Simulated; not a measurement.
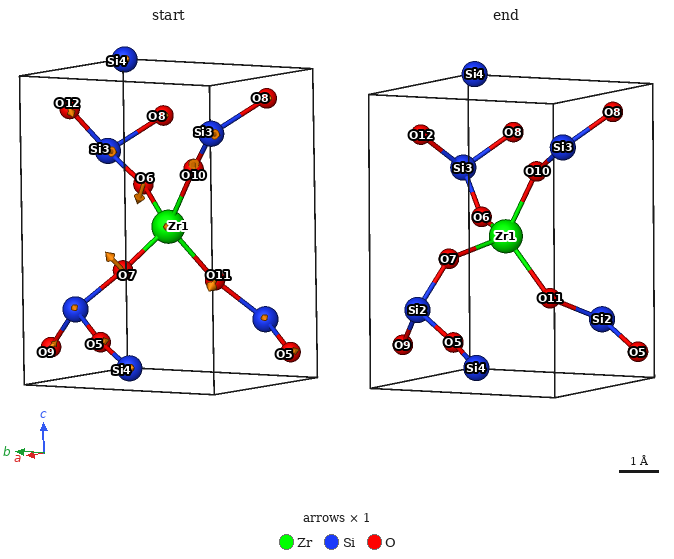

The structure of solid ZrSi₃O₈ (a generated structure, set up in P1) (coarse preliminary run) before (left) and after (right) a relaxation, at one scale. The orange arrows give the displacements (the part carried along by the change of the cell is left out), at their true length.

Style: ball-and-stick. Shown: the cell of the calculation, reduced to other axes, from a free direction. Lengths and directions refer to the drawn axes.

Method: DFT PBE, scalar-relativistic, plane waves, PAW.

Input
```yaml
crystal:
  lattice:
    - [5.5064684856, 0.0857074509, 0.0138785885]
    - [0.0857074509, 5.5021153778, 0.0863388014]
    - [0.0202641168, 0.1260632198, 8.025979364]
  atoms:
    - { symbol: Zr, position: [0.4926715776, 0.5128792636, 0.5008209928] }
    - { symbol: Si, position: [0.0011170861, 0.5042639923, 0.7836648094] }
    - { symbol: Si, position: [0.4585123167, 0.0023171846, 0.2281184521] }
    - { symbol: Si, position: [0.0173412653, -0.014322846, 0.0008450234] }
    - { symbol: O, position: [-0.0026707046, 0.7489079166, 0.9037336467] }
    - { symbol: O, position: [0.5193274633, 0.228969653, 0.3464336103] }
    - { symbol: O, position: [0.2576321538, 0.498480085, 0.6489615726] }
    - { symbol: O, position: [0.7520359484, 0.0058642066, 0.1042649672] }
    - { symbol: O, position: [0.009445727, 0.2469554731, 0.8913590983] }
    - { symbol: O, position: [0.49088828, 0.7675439758, 0.3281964972] }
    - { symbol: O, position: [0.747576911, 0.4879403334, 0.6643862007] }
    - { symbol: O, position: [0.2561219752, 0.010200762, 0.0992151293] }
basis:
  ecutwfc: 420
kpoints:
  mp_grid: { grid: [4, 4, 2] }
hamiltonian:
  xc: pbe
scf:
  occupations: { method: gaussian, width: 0.1 }
  lower_state_search: "off"
output:
  forces: true
  stress: true
  eigenvalues: true
relax:
  adjacent_minimum: "off"
  f_tol: 0.025
  max_steps: 60
  cell: { stress_tol: 0.25 }
```

Run as
```bash
dft run input.yaml --threads 4 --pin off --max-ram 8192MiB --backend cpu --events-out ev --progress --plain --runs-dir out
```

Summarise the run.

The largest move relative to the cell is that of O7, 0.78 Å roughly along [−1 3 2]. By element the largest moves are O 0.78 Å, Si 0.38 Å, Zr 0.19 Å. Cell: a 5.503 → 5.371 Å (−2.4 %), b 5.507 → 5.373 Å (−2.4 %), c 8.027 → 7.625 Å (−5.0 %), α 89.7° → 90.0°, β 88.2° → 90.0°, γ 88.2° → 89.0°. Volume −9.5 %. Some distances before and after: Si3–O8 1.894 → 1.629 Å, Zr1–O7 1.755 → 1.954 Å, Si2–O7 1.775 → 1.635 Å, Si3–O10 1.506 → 1.626 Å. Among the angles between lasting bonds that change: Zr1–O7–Si2 173.8° → 143.2°, Zr1–O11–Si2 168.9° → 140.1°, Zr1–O10–Si3 165.4° → 140.1°. The space group, which depends on the tolerance, stays P1 (No. 1). Over 13 accepted moves (16 points after the start) the energy falls by 255 meV per atom. The largest force component goes from 7.4 to 0.0043 eV/Å. The pressure goes from 3.00 to −0.04 GPa. The line search rejected the trial step at point 10 of the run, counted from 0. At 2 points the geometry stayed and the basis and grid were re-selected for the new cell (energy shift of 2.5 meV per atom at most each time).

Run time: the PBE cell relaxation behind this (12 atoms in its input) took 47 s (wall time) on 4 threads of Intel Xeon 6975P-C (Granite Rapids), with a peak memory of 0.72 GiB. The host was shared with other jobs. The program was a development build.
